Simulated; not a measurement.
# 1T-PbI2 bilayer, AA: dipole of the cell against applied field, fitted and tested on a withheld row

System: 1T-PbI2 bilayer, AA, 4 I and 2 Pb in the cell. Cell as run: a = 4.554, b = 4.554, c = 28.808 Å, angles 90.0, 90.0, 120.0°, 6 atoms. From the study “1T-PbI2 bilayer (AA) in a perpendicular field”.

Method: plane-wave DFT, PBE-D3(BJ), built-in PAW; response to a field along the normal, atoms held. The program's warnings: xc potential rough in thin density. Semilocal functionals give gaps that are too small, and excitons are not included. Spin-orbit coupling is left out, which matters for the bands of elements this heavy.

Results; the value marked ? is withheld:

| applied field (V/Å) | dipole of the cell (e·Å) |
| --- | --- |
| -0.1 | -0.1129 |
| 0 | 0.0000 |
| 0.1 | 0.1129 |
| 0.2 | ? |
| 0.3 | 0.3389 |

Choose a law, fit it, and give the withheld dipole of the cell (applied field = 0.2 V/Å).

**Law.** In a weak field the induced dipole is proportional to the field, so the points should lie on a straight line whose intercept is the permanent dipole. In symbols, p = c0 + c1 F, with dipole of the cell in e·Å.

**Fit.** Least squares on 4 rows: the means are 0.075 for F and 0.084725 for the value; the sums about the means are Sxx = 0.0875 and Sxy = 0.0988325. So c1 = Sxy/Sxx = 1.12951 and c0 = 0.084725 − c1 × 0.075 = 1.1429e-5.

```csv
applied field (V/Å),computed,fit,computed − fit
-0.1,-0.1129,-0.11294,0.00004
0,0.0000,0.00001,-0.00001
0.1,0.1129,0.11296,-0.00006
0.3,0.3389,0.33886,0.00004
```

The slope, 1.13 e Å²/V, is the response of the cell; times 14.40 eV Å it is a polarisability volume α of 16.3 Å³. Over the cell's area of 17.96 Å², 4πα/A = 11.4 Å, which in a slab model is d (1 − 1/ε).

**Prediction.** At applied field = 0.2 V/Å the law predicts 0.22591 e·Å. The computed value is 0.2259 e·Å, within one unit of its last digit of the prediction. The row lies between fitted rows, so this is an interpolation. The miss is of the size of the rounding of the printed values.

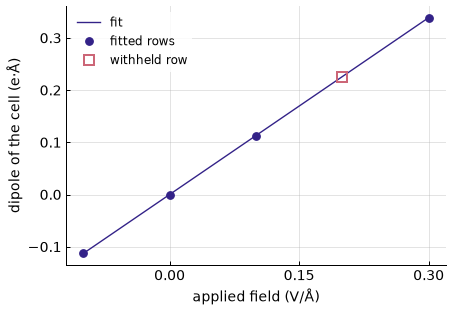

The rows, the fitted law and the withheld row.

Measured cost of this study's runs, whether or not they are used above (PBE-D3(BJ), PbI2, 6 atoms, k-mesh 12×12×1, cutoff 420 eV), all on 4 threads of Intel Xeon at 2.50GHz (Skylake/Cascade Lake), shared host:

| run | runs | wall time |
| --- | --- | --- |
| SCF, bands and DOS | 1 | 69 s |
| SCF and bands | 4 | 71 to 78 s each |

[Logs are printed without paths, hosts, clocks, repeated set-up lines and the standing remarks that a program may print on its own settings, such as how far it seeks lower states.]

[Hosts, paths, dates, database ids (printed as entryN), source tags and the programs' standing remarks are cut or masked in the printed files.]

[Maps of the electrostatic potential energy from the program leave out the sawtooth potential of an applied field or a dipole correction, so their vacuum need not be flat; planar profiles and work functions include it.]
